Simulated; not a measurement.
# Relaxation around Mn on the Cd site in CdTe

Mn on the Cd site in CdTe, a crystal with space group F4̄3m: charge state −1, in a supercell of 54 atoms whose total spin moment was set to 2 μB. The atoms were relaxed with r²SCAN.

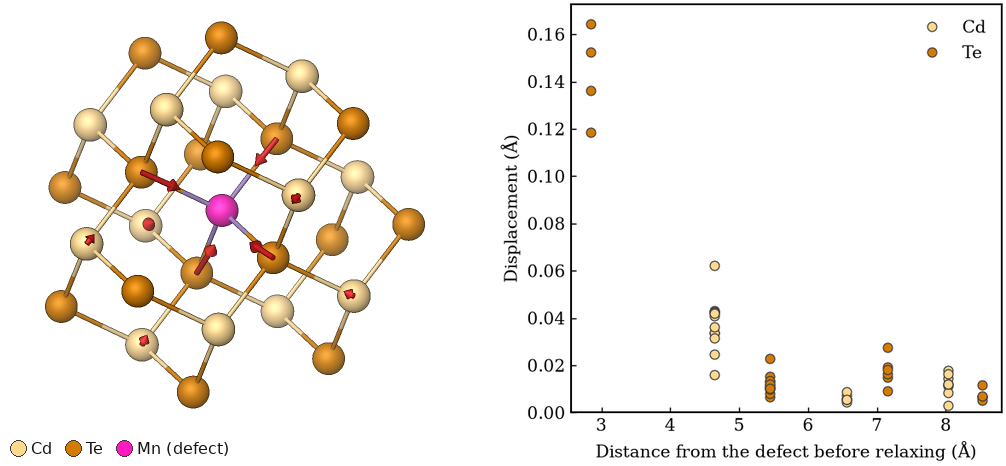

Left: the surroundings of the defect before relaxing, with arrows 9 times as long as the displacements. Right: how far each other atom moves.

The nearest neighbours of the Mn atom are four Te. Their distance from it shrinks from 2.84 to 2.70 Å on average. The largest displacement of another atom is 0.16 Å; beyond 7.0 Å, half the shortest distance between a defect and its periodic image, no atom moves by more than 0.03 Å.

The run (relaxation of atoms, r2SCAN, spin-polarised, MnCd26Te27, 54 atoms, charge -1, k-mesh 1×1×1, cutoff 500 eV) took 56 s on 1 × NVIDIA GB200 (shared by up to 2 runs) with 32 threads of Arm Neoverse V2, shared host.
